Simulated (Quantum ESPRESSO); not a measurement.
## Relaxation of cell and atoms of RuBr$_{4}$

RuBr$_{4}$ (P-43m, 5 atoms in the cell), computed with Kohn-Sham DFT of a periodic cell, BLYP with D3(BJ), PseudoDojo 0.4.1 SR PBE standard, no spin polarisation (Quantum ESPRESSO 7.5).

The structure was made by swapping elements on the sites of another compound; it need not be a known phase.

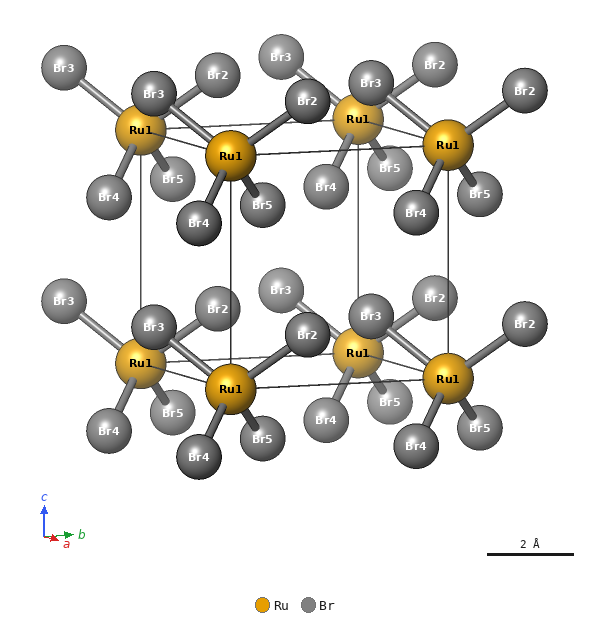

The structure as given in the input (ball-and-stick view of the cell of the calculation, seen slightly off an axis; atoms are numbered from 1 in the order of the input). An atom can appear more than once, as a periodic image. Near neighbours in the periodic cell (some may lie outside the picture): Ru has 4 Br at 2.37 Å; Br has 1 Ru at 2.37 Å.

### Input
```
&CONTROL
  calculation = 'vc-relax'
  prefix = 'pwscf'
  outdir = './tmp'
  pseudo_dir = './pseudo'
  tprnfor = .true.
  tstress = .true.
  disk_io = 'low'
  nstep = 40
  forc_conv_thr = 0.0004
  etot_conv_thr = 1d-05
/
&SYSTEM
  ibrav = 0
  nat = 5
  ntyp = 2
  ecutwfc = 84
  nbnd = 31
  input_dft = 'blyp'
  occupations = 'smearing'
  smearing = 'fd'
  degauss = 0.01469973
  vdw_corr = 'grimme-d3'
  dftd3_version = 4
/
&ELECTRONS
  conv_thr = 1d-09
  electron_maxstep = 120
  mixing_beta = 0.5
/
&IONS
  ion_dynamics = 'bfgs'
/
&CELL
  cell_dynamics = 'bfgs'
  press = 0
  press_conv_thr = 0.3
/
ATOMIC_SPECIES
Ru   101.0700 Ru.upf
Br    79.9040 Br.upf
CELL_PARAMETERS angstrom
   5.4779891800    0.0000000000    0.0000000000
   0.0000000000    5.4779891800    0.0000000000
   0.0000000000    0.0000000000    5.4779891800
ATOMIC_POSITIONS crystal
Ru     0.0000000000    0.0000000000    0.0000000000
Br     0.2500000000    0.2500000000    0.2500000000
Br     0.7500000000    0.7500000000    0.2500000000
Br     0.2500000000    0.7500000000    0.7500000000
Br     0.7500000000    0.2500000000    0.7500000000
K_POINTS automatic
3 3 3 0 0 0
```

Hardware: 1 thread of Intel Xeon (Granite Rapids), 16 GiB of memory available, shared host.

Launched with:
```bash
OMP_NUM_THREADS=1 pw.x -in pw.in > pw.out
```

### The program's output
```
This program is part of the open-source Quantum ESPRESSO suite
     for quantum simulation of materials; please cite
         "P. Giannozzi et al., J. Phys.:Condens. Matter 21 395502 (2009);
         "P. Giannozzi et al., J. Phys.:Condens. Matter 29 465901 (2017);
         "P. Giannozzi et al., J. Chem. Phys. 152 154105 (2020);
          URL
     in publications or presentations arising from this work. More details at

     IMPORTANT: XC functional enforced from input :
     Exchange-correlation= BLYP
                           (   1   3   1   3   0   0   0)
     Any further DFT definition will be discarded
     Please, verify this is what you really want

     Message from routine setup:
     using ibrav=0 with symmetry is DISCOURAGED, use correct ibrav instead

     G-vector sticks info
     --------------------
     sticks:   dense  smooth     PW     G-vecs:    dense   smooth      PW
     Sum        2869    2869    777               115361   115361   16135

     Using Slab Decomposition

     bravais-lattice index     =            0
     lattice parameter (alat)  =      10.3519  a.u.
     unit-cell volume          =    1109.3283 (a.u.)^3
     number of atoms/cell      =            5
     number of atomic types    =            2
     number of electrons       =        44.00
     number of Kohn-Sham states=           31
     kinetic-energy cutoff     =      84.0000  Ry
     charge density cutoff     =     336.0000  Ry
     scf convergence threshold =      1.0E-09
     mixing beta               =       0.5000
     number of iterations used =            8  plain     mixing
     energy convergence thresh.=      1.0E-05
     force convergence thresh. =      4.0E-04
     press convergence thresh. =      3.0E-01
     Exchange-correlation= BLYP
                           (   1   3   1   3   0   0   0)
     nstep                     =           40

     celldm(1)=  10.351899  celldm(2)=   0.000000  celldm(3)=   0.000000
     celldm(4)=   0.000000  celldm(5)=   0.000000  celldm(6)=   0.000000

     crystal axes: (cart. coord. in units of alat)
               a(1) = (   1.000000   0.000000   0.000000 )
               a(2) = (   0.000000   1.000000   0.000000 )
               a(3) = (   0.000000   0.000000   1.000000 )

     reciprocal axes: (cart. coord. in units 2 pi/alat)
               b(1) = (  1.000000  0.000000  0.000000 )
               b(2) = (  0.000000  1.000000  0.000000 )
               b(3) = (  0.000000  0.000000  1.000000 )

     PseudoPot. # 1 for Ru read from file:
     Ru.upf
     Pseudo is Norm-conserving + core correction, Zval = 16.0
     Generated using ONCVPSP code by D. R. Hamann
     Using radial grid of 1584 points,  6 beta functions with:
                l(1) =   0
                l(2) =   0
                l(3) =   1
                l(4) =   1
                l(5) =   2
                l(6) =   2

     PseudoPot. # 2 for Br read from file:
     Br.upf
     Pseudo is Norm-conserving + core correction, Zval =  7.0
     Generated using ONCVPSP code by D. R. Hamann
     Using radial grid of 1098 points,  6 beta functions with:
                l(1) =   0
                l(2) =   0
                l(3) =   1
                l(4) =   1
                l(5) =   2
                l(6) =   2

     atomic species   valence    mass     pseudopotential
     Ru               16.00   101.07000     Ru( 1.00)
     Br                7.00    79.90400     Br( 1.00)

     24 Sym. Ops. (no inversion) found

   Cartesian axes

     site n.     atom                  positions (alat units)
         1        Ru     tau(   1) = (   0.0000000   0.0000000   0.0000000  )
         2        Br     tau(   2) = (   0.2500000   0.2500000   0.2500000  )
         3        Br     tau(   3) = (   0.7500000   0.7500000   0.2500000  )
         4        Br     tau(   4) = (   0.2500000   0.7500000   0.7500000  )
         5        Br     tau(   5) = (   0.7500000   0.2500000   0.7500000  )

     --------------------------------------------
     DFT-D3 Dispersion Correction (3-body terms):
     --------------------------------------------
       Reference C6 values for interpolation:

         atom   Coordination number   C6
         Br         0.000           334.26
         Br         0.997           338.48
         Ru         0.000          1196.40
         Ru         1.858           758.53
         Ru         8.889           478.01

       Values used:

         atom   Coordination number  R0_AB[au]  C6      C8
         Ru         4.026            3.271    758.53  76980.08
         Br         1.390            3.181    338.47  21401.21
         Br         1.390            3.181    338.47  21401.21
         Br         1.390            3.181    338.47  21401.21
         Br         1.390            3.181    338.47  21401.21

         Molecular C6 ( Ry / a.u.^6 ) =     10163.50

     number of k points=     4  Fermi-Dirac smearing, width (Ry)=  0.0147
                       cart. coord. in units 2pi/alat
        k(    1) = (   0.0000000   0.0000000   0.0000000), wk =   0.0740741
        k(    2) = (   0.0000000   0.0000000   0.3333333), wk =   0.4444444
        k(    3) = (   0.0000000   0.3333333   0.3333333), wk =   0.8888889
        k(    4) = (   0.3333333   0.3333333   0.3333333), wk =   0.5925926

     Dense  grid:   115361 G-vectors     FFT dimensions: (  64,  64,  64)

     Initial potential from superposition of free atoms

     starting charge      43.9991, renormalised to      44.0000
     Starting wfcs are   26 randomized atomic wfcs +    5 random wfcs

     Self-consistent Calculation

     iteration #  1     ecut=    84.00 Ry     beta= 0.50
     Davidson diagonalization with overlap
     ethr =  1.00E-02,  avg # of iterations =  6.5

     total energy              =    -327.28912095 Ry
     estimated scf accuracy    <       0.70210736 Ry

     iteration #  2     ecut=    84.00 Ry     beta= 0.50
     Davidson diagonalization with overlap
     ethr =  1.60E-03,  avg # of iterations =  2.2

     total energy              =    -327.11466088 Ry
     estimated scf accuracy    <       5.10695708 Ry

     iteration #  3     ecut=    84.00 Ry     beta= 0.50
     Davidson diagonalization with overlap
     ethr =  1.60E-03,  avg # of iterations =  2.0

     total energy              =    -327.65510070 Ry
     estimated scf accuracy    <       0.02088955 Ry

     iteration #  4     ecut=    84.00 Ry     beta= 0.50
     Davidson diagonalization with overlap
     ethr =  4.75E-05,  avg # of iterations =  6.2

     total energy              =    -327.65823494 Ry
     estimated scf accuracy    <       0.00190521 Ry

     iteration #  5     ecut=    84.00 Ry     beta= 0.50
     Davidson diagonalization with overlap
     ethr =  4.33E-06,  avg # of iterations =  5.2

     total energy              =    -327.65856425 Ry
     estimated scf accuracy    <       0.00017504 Ry

     iteration #  6     ecut=    84.00 Ry     beta= 0.50
     Davidson diagonalization with overlap
     ethr =  3.98E-07,  avg # of iterations =  2.0

     total energy              =    -327.65857597 Ry
     estimated scf accuracy    <       0.00000704 Ry

     iteration #  7     ecut=    84.00 Ry     beta= 0.50
     Davidson diagonalization with overlap
     ethr =  1.60E-08,  avg # of iterations =  2.2

     total energy              =    -327.65857742 Ry
     estimated scf accuracy    <       0.00000061 Ry

     iteration #  8     ecut=    84.00 Ry     beta= 0.50
     Davidson diagonalization with overlap
     ethr =  1.38E-09,  avg # of iterations =  2.5

     total energy              =    -327.65857757 Ry
     estimated scf accuracy    <       0.00000007 Ry

     iteration #  9     ecut=    84.00 Ry     beta= 0.50
     Davidson diagonalization with overlap
     ethr =  1.62E-10,  avg # of iterations =  2.0

     total energy              =    -327.65857758 Ry
     estimated scf accuracy    <       0.00000002 Ry

     iteration # 10     ecut=    84.00 Ry     beta= 0.50
     Davidson diagonalization with overlap
     ethr =  4.18E-11,  avg # of iterations =  2.0

     total energy              =    -327.65857758 Ry
     estimated scf accuracy    <          1.3E-09 Ry

[... 69 further cycles ...]
     iteration #  4     ecut=    84.00 Ry     beta= 0.50
     Davidson diagonalization with overlap
     ethr =  4.34E-05,  avg # of iterations =  2.0

     total energy              =    -327.66230191 Ry
     estimated scf accuracy    <       0.00061660 Ry

     iteration #  5     ecut=    84.00 Ry     beta= 0.50
     Davidson diagonalization with overlap
     c_bands:  1 eigenvalues not converged
     ethr =  1.40E-06,  avg # of iterations =  7.5

     total energy              =    -327.66242610 Ry
     estimated scf accuracy    <       0.00015873 Ry

     iteration #  6     ecut=    84.00 Ry     beta= 0.50
     Davidson diagonalization with overlap
     ethr =  3.61E-07,  avg # of iterations =  1.8

     total energy              =    -327.66244117 Ry
     estimated scf accuracy    <       0.00000440 Ry

     iteration #  7     ecut=    84.00 Ry     beta= 0.50
     Davidson diagonalization with overlap
     ethr =  1.00E-08,  avg # of iterations =  2.0

     total energy              =    -327.66244184 Ry
     estimated scf accuracy    <       0.00000053 Ry

     iteration #  8     ecut=    84.00 Ry     beta= 0.50
     Davidson diagonalization with overlap
     ethr =  1.20E-09,  avg # of iterations =  2.0

     total energy              =    -327.66244199 Ry
     estimated scf accuracy    <       0.00000011 Ry

     iteration #  9     ecut=    84.00 Ry     beta= 0.50
     Davidson diagonalization with overlap
     ethr =  2.50E-10,  avg # of iterations =  2.0

     total energy              =    -327.66244201 Ry
     estimated scf accuracy    <          5.8E-09 Ry

     iteration # 10     ecut=    84.00 Ry     beta= 0.50
     Davidson diagonalization with overlap
     ethr =  1.33E-11,  avg # of iterations =  3.2

     total energy              =    -327.66244201 Ry
     estimated scf accuracy    <          5.0E-10 Ry

     iteration # 11     ecut=    84.00 Ry     beta= 0.50
     Davidson diagonalization with overlap
     ethr =  1.14E-12,  avg # of iterations =  2.2

     total energy              =    -327.66244201 Ry
     estimated scf accuracy    <          1.1E-10 Ry

     iteration # 12     ecut=    84.00 Ry     beta= 0.50
     Davidson diagonalization with overlap
     ethr =  2.40E-13,  avg # of iterations =  2.0

     total energy              =    -327.66244201 Ry
     estimated scf accuracy    <          3.1E-11 Ry

     iteration # 13     ecut=    84.00 Ry     beta= 0.50
     Davidson diagonalization with overlap
     ethr =  1.00E-13,  avg # of iterations =  2.0

     End of self-consistent calculation

          k = 0.0000 0.0000 0.0000 ( 13205 PWs)   bands (ev):

   -68.2990 -38.3198 -38.3198 -38.3198 -10.5873  -9.8282  -9.8282  -9.8282
    -0.1583   0.3501   0.3501   0.7171   0.7171   0.7171   2.7556   2.7556
     2.7556   2.8527   2.8527   2.8527   3.9719   3.9719   5.6223   5.6223
     5.6223   8.9926  10.8119  10.8119  10.8119  11.5078  12.4975

          k = 0.0000 0.0000 0.3439 ( 13153 PWs)   bands (ev):

   -68.2990 -38.3199 -38.3198 -38.3198 -10.4090 -10.0302  -9.8267  -9.8267
    -0.1084   0.5682   0.6404   0.7074   0.7074   0.9384   2.0163   2.0743
     2.5603   2.5603   3.0628   3.0628   4.0781   4.3609   5.1242   5.4063
     5.4063  10.4002  11.2466  11.9441  11.9441  12.4668  13.2658

          k = 0.0000 0.3439 0.3439 ( 13095 PWs)   bands (ev):

   -68.2990 -38.3198 -38.3198 -38.3198 -10.2682  -9.9899  -9.9634  -9.8742
    -0.0563   0.4380   0.5335   0.6217   0.9256   1.2496   1.6282   2.0394
     2.1968   2.6377   2.8203   3.1801   4.3156   4.6413   4.9573   5.2583
     5.6013  11.0892  12.0271  12.4587  12.5583  13.5484  13.6475

          k = 0.3439 0.3439 0.3439 ( 13130 PWs)   bands (ev):

   -68.2990 -38.3198 -38.3198 -38.3198 -10.1696  -9.9900  -9.9602  -9.9602
    -0.2307   0.4561   0.5562   0.5562   0.9894   0.9894   1.4588   1.8197
     1.8197   3.1278   3.1278   3.2576   4.7044   4.7044   5.0800   5.6037
     5.6037  10.7178  11.8318  12.1962  12.1962  13.3765  13.6673

     the Fermi energy is     4.8420 ev

!    total energy              =    -327.66244201 Ry
     estimated scf accuracy    <          1.5E-12 Ry
     smearing contrib. (-TS)   =      -0.05212996 Ry
     internal energy E=F+TS    =    -327.61031205 Ry

     The total energy is F=E-TS. E is the sum of the following terms:
     one-electron contribution =    -163.81007908 Ry
     hartree contribution      =      95.33341392 Ry
     xc contribution           =     -74.67859837 Ry
     ewald contribution        =    -184.23521043 Ry
     DFT-D3 Dispersion         =      -0.21983809 Ry

     convergence has been achieved in  13 iterations

     Forces acting on atoms (cartesian axes, Ry/au):

     atom    1 type  1   force =     0.00000000    0.00000000    0.00000000
     atom    2 type  2   force =     0.00000056    0.00000056    0.00000056
     atom    3 type  2   force =    -0.00000056   -0.00000056    0.00000056
     atom    4 type  2   force =     0.00000056   -0.00000056   -0.00000056
     atom    5 type  2   force =    -0.00000056    0.00000056   -0.00000056

     Total force =     0.000002     Total SCF correction =     0.000003
     SCF correction compared to forces is large: reduce conv_thr to get better values

     Computing stress (Cartesian axis) and pressure

          total   stress  (Ry/bohr**3)                   (kbar)     P=       -0.00
  -0.00000003   0.00000000   0.00000000           -0.00        0.00        0.00
   0.00000000  -0.00000003   0.00000000            0.00       -0.00        0.00
   0.00000000   0.00000000  -0.00000003            0.00        0.00       -0.00

=------------------------------------------------------------------------------=
   JOB DONE.
=------------------------------------------------------------------------------=
```

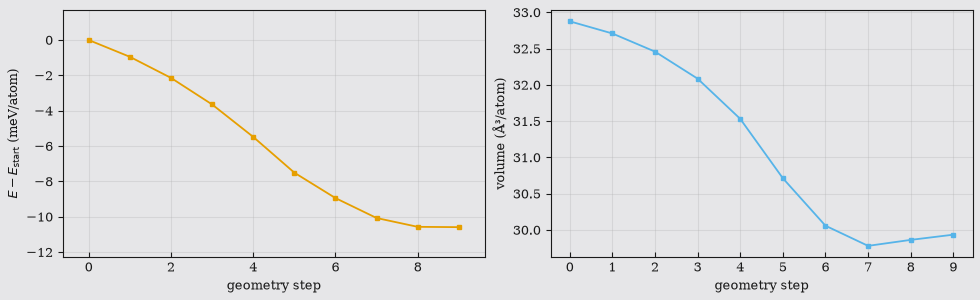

Progress of the relaxation, step by step (steps are counted from 0).

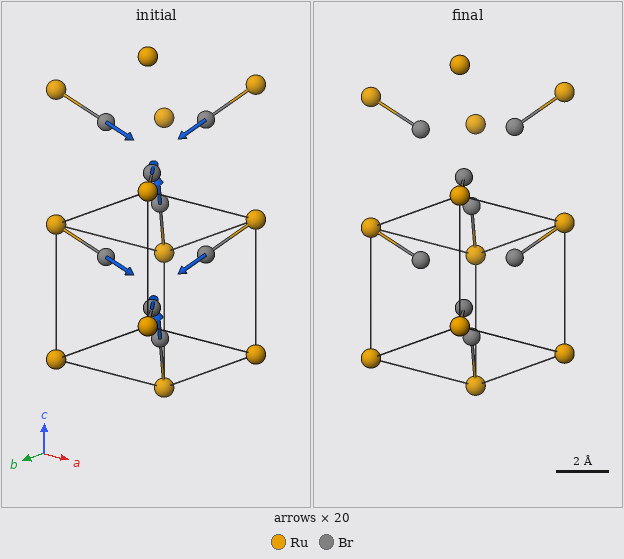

Before (left) and after (right) the relaxation, at one scale (ball-and-stick view of the cell of the calculation, repeated 1 × 1 × 2, seen at an oblique angle). The blue arrows give the displacements (without the part carried along by the change of the cell), magnified 20 times. The largest moves relative to the cell, 0.068 Å, are those of Br2, Br3, Br4 and Br5. Ru stays in place. The drawn cell changes as follows: a = b = c 5.478 → 5.309 Å (−3.1 %); the volume changes by −8.9 %. Among the contacts that change: Ru1–Br2 2.372 → 2.367 Å. The space group stays P-43m (No. 215). Over 9 geometry steps the energy falls by 10.6 meV per atom. The largest force component goes from 0.00095 to under 0.0001 eV/Å. (Atoms are counted from 1 in the order of the input.)

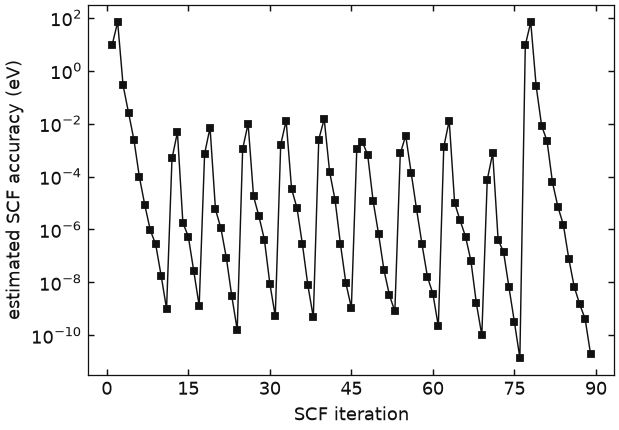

Convergence of the self-consistent field: estimated SCF accuracy against the iteration. The field takes 89 iterations in all.

### Summary

```tsv
quantity	value
outcome	converged
space group (tolerance 0.01 Å)	P-43m (215)
electrons treated	44
free energy	−4458.0746 eV
Fermi energy	4.842 eV
gap on the k-point mesh	0.25 eV
pressure	0.00 GPa
final volume	149.68 Å³
largest force (length of the vector) at the end	under 0.001 eV/Å
final cell	a = 5.309 Å, b = 5.309 Å, c = 5.309 Å, α = 90.00°, β = 90.00°, γ = 90.00°
wall time	2.8 min
peak memory	0.21 GiB
```

### Notes

Further notes kept with the run: potentials made for another functional. Notes on the run: SCF correction compared to forces is large. Points of doubt noted for this run: potentials made for another functional.
